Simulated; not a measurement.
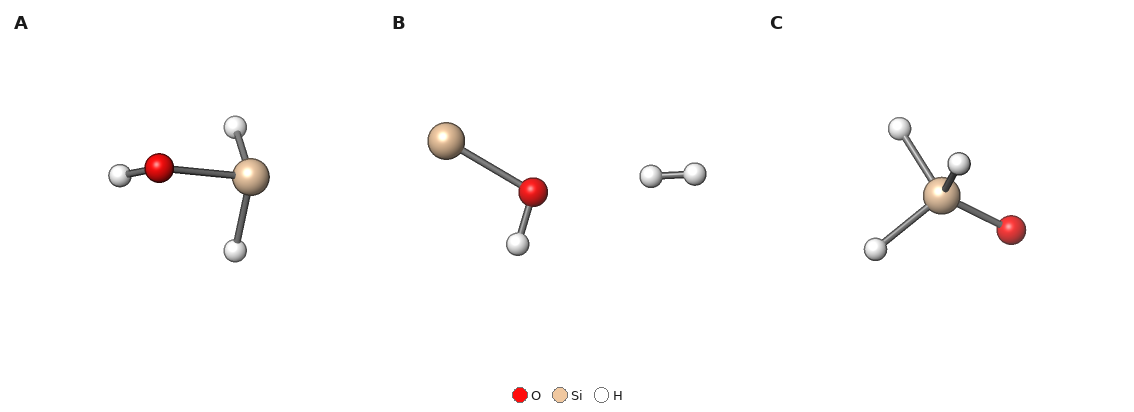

3 stationary structures of one formula. Charge −1, singlet. Geometries: PBE-D4/def2-SVPD. Electronic energies: PBE-D4/def2-SVPD, without zero-point energy. No frequency run is at hand to confirm each as a minimum.

> Which structure is the most stable?

C is lowest (C3v); A lies 0.751 eV above it (Cs), B lies 3.493 eV above it.

Time and hardware: 3 timed runs behind this (inputs of 5 atoms) took 3.2 to 15 s of wall time each, on 2 threads of Intel Xeon 6975P-C. The hosts were shared, and the program was a development build.
